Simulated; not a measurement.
Gd2CCl2: single-point calculation

Gd2CCl2 (slab, 5 atoms in the cell), set up with DFT, PBE, dispersion d3bj, plane waves, PAW.

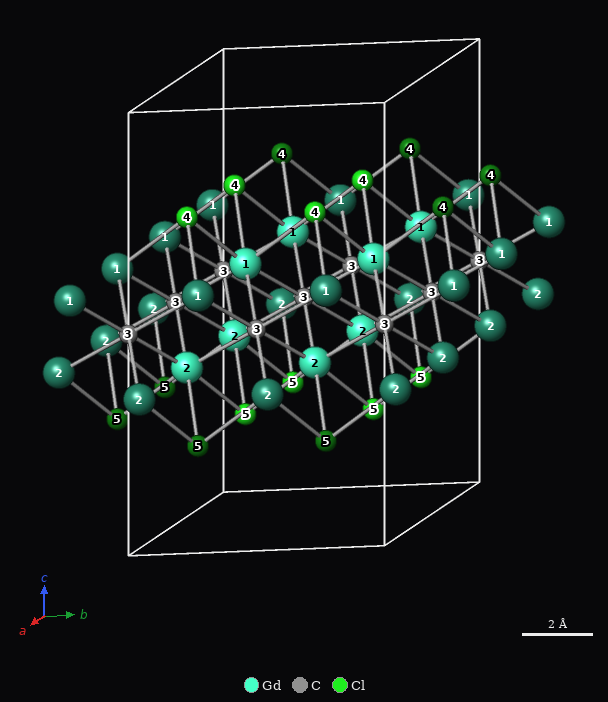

**Figure 1.** The structure (ball-and-stick view of the 2 × 2 repeat of the cell, with the vacuum cut short, seen slightly off an axis; neighbours outside the cell are drawn fainter; atoms are numbered from 1 in the order of the input). Near neighbours in the crystal (not all of them lie inside the picture): Gd has 3 C at 2.55 Å and 3 Cl at 2.78 Å; C has 6 Gd at 2.55 Å; Cl has 3 Gd at 2.78 Å.

Input file
```yaml
crystal:
  lattice:
    - [3.7343955115, 0.0, 0.0]
    - [-1.8671977557, 3.2340813807, 0.0]
    - [0.0, 0.0, 36.7943105904]
  atoms:
    - { symbol: Gd, position: [0.3333333333, 0.6666666667, 0.4992478233], spin: 7.56 }
    - { symbol: Gd, position: [0.6666666667, 0.3333333333, 0.4248080825], spin: 7.56 }
    - { symbol: C, position: [0.0, 0.0, 0.4620279529], spin: -0.12 }
    - { symbol: Cl, position: [0.6666666667, 0.3333333333, 0.5470851382] }
    - { symbol: Cl, position: [0.3333333333, 0.6666666667, 0.3769707676] }
  periodic: [true, true, false]
basis:
  ecutwfc: 420
kpoints:
  mp_grid: { grid: [12, 12, 1] }
hamiltonian:
  xc: pbe
  dispersion: d3bj
scf:
  occupations: { method: gaussian, width: 0.02 }
  lower_state_search: "off"
  mixing: { algorithm: broyden, beta: 1.5, ndim: 1, preconditioner: none }
  max_iter: 100
output:
  forces: true
  eigenvalues: true
  stress: true
magnetization:
  spin_polarized: true
efield:
  axis: 3
  amplitude: 0.35
```

Run on 4 threads of Intel Xeon (Granite Rapids), 192 GiB of memory available, shared host.

Launched with:
```bash
dft run input.yaml --threads 4 --pin off --max-ram 10240MiB --backend cpu --events-out ev --progress --plain --runs-dir out
```

Log
```
Error: invalid value for `scf.mixing.beta`: must be finite and in (0, 1]; got 1.5
```

What the run reported

```tsv
quantity	value
outcome	refused by the program
```

Diagnosis

This input holds a deliberate fault: mixing far too strong (`scf.mixing`). Undamped mixing lets the charge slosh. The program refused the input: “invalid value for `scf.mixing.beta`: must be finite and in (0, 1]; got 1.5”

The run behind this (5 atoms in its input) lasted 0.02 s of wall time on 4 threads of Intel Xeon 6975P-C (Granite Rapids). The machine was shared, and the program was a development build.
